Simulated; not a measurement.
**C2H5BGa (SMILES [CH2]1[BH]2->[Ga]1[CH2]2) (doublet): density, localisation and related maps**

Input file:

```
crystal:
  periodic: [false, false, false]
  atoms:
    - symbol: C
      position_ang: [1.053478, -1.607792, -0.102778]
    - symbol: C
      position_ang: [0.893379, 0.983429, 0.221127]
    - symbol: B
      position_ang: [0.198427, -0.402886, 0.403042]
    - symbol: Ga
      position_ang: [2.462946, -0.288012, 0.601119]
    - symbol: H
      position_ang: [-0.700637, -0.558689, 1.205034]
    - symbol: H
      position_ang: [0.879716, -2.642140, 0.214626]
    - symbol: H
      position_ang: [1.363002, -1.576041, -1.167161]
    - symbol: H
      position_ang: [1.189636, 1.250521, -0.813640]
    - symbol: H
      position_ang: [0.600130, 1.879952, 0.778828]
basis:
  gaussian: {orbitals: def2-TZVPD}
magnetization: {spin_polarized: true, initial_magnetization: 1}
hamiltonian: {xc: pbe0}
output: {forces: true, orbitals: {seedname: orbitals}}
```

Command:

```sh
dft run input.yaml --threads 2 --pin off --max-ram 4350MiB --events-out events.jsonl --progress --plain --runs-dir runs
```

Geometry: r2SCAN-D4/def2-SVP.

Theory: isolated molecule in a Gaussian basis; Kohn-Sham density functional theory, functional PBE0.

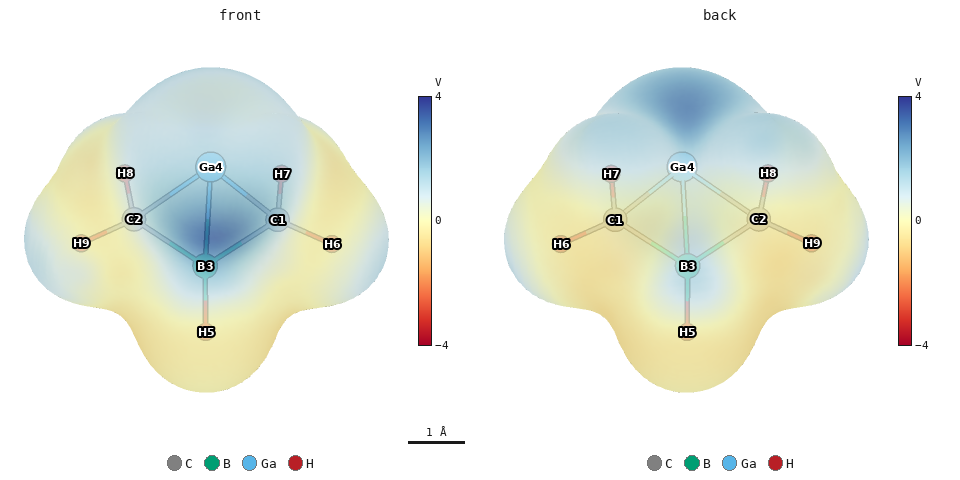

Figure 1. The electrostatic potential painted on the density surface at 0.004 e/bohr³, seen from the front and from behind; the colour scale runs from red (negative) to blue (positive).

**Which sites attract a positive test charge, and which a negative one?**

A positive charge is drawn to the negative regions and a negative charge to the positive ones. The most negative region (about −0.6 V) lies over C1 and C2, the most positive (about +3.2 V) over Ga4.

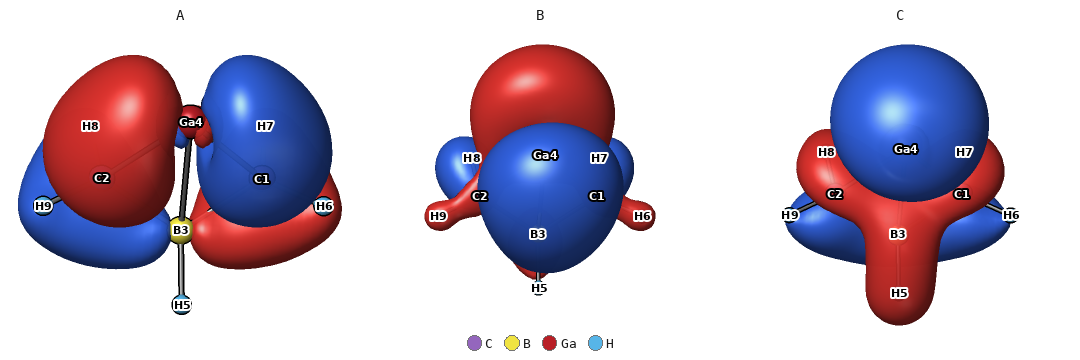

Figure 2. Three frontier orbitals at ±0.08 Å⁻³ᐟ² (red and blue are the two phases), in no order.

**Which picture is the HOMO−1, the HOMO and the LUMO? All are α orbitals.**

A is the HOMO−1 (α) (−6.98 eV). Its weight (Hirshfeld) is mainly on C1 (about 30 %), C2 (about 30 %), Ga4 (about 25 %) and B3 (about 5 %). C is the HOMO (α) (−6.01 eV). Its weight (Hirshfeld) is mainly on Ga4 (about 50 %), B3 (about 15 %), C2 (about 10 %) and C1 (about 10 %). B is the LUMO (α) (−1.68 eV). By Hirshfeld shares it lies mainly on Ga4 (about 70 %) and B3 (about 10 %).

**What is the gap between the highest occupied and lowest empty α orbitals?**

4.33 eV between the orbital energies.

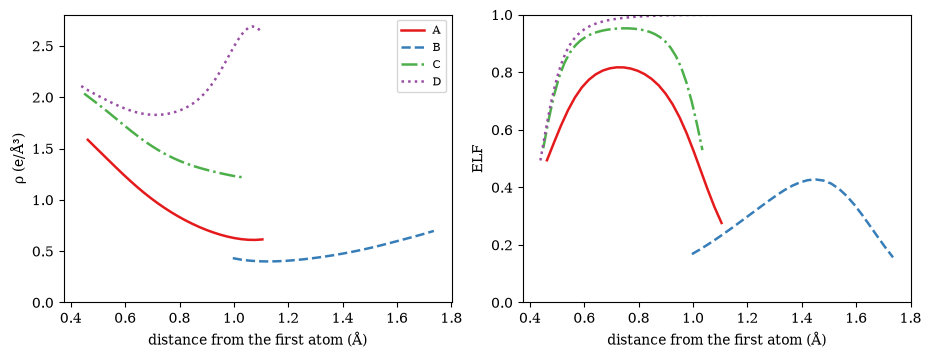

Figure 3. Total electron density and electron localisation function along straight lines between neighbouring atoms. The curves leave out the atomic cores.

**Which curve belongs to which contact (C–B, C–Ga, C–H and Ga–B)? The first atom named is at distance zero.**

Curve A: C–Ga (2.06 Å): ρ at the midpoint is about 0.62 e/Å³; the ELF peaks at about 0.80 in the valence shell of C, 0.7 Å from its nucleus, and is about 0.45 at the midpoint. Curve B: Ga–B (2.28 Å): ρ at the midpoint is about 0.4 e/Å³; the ELF is about 0.25 at the midpoint. Curve C: C–B (1.56 Å): ρ is about 1.4 e/Å³ halfway; the ELF peaks at about 0.95 between the atoms (a covalent bond). Curve D: C–H (1.10 Å): ρ at the midpoint is about 1.9 e/Å³; the ELF climbs to about 1 towards the hydrogen, as it does in any bond to H; a covalent bond by its length.

Time and hardware: the run behind this (9 atoms in its input) needed 11 s of wall time on 2 threads of Arm Neoverse V2. The host was shared with other jobs. The program was a development build.
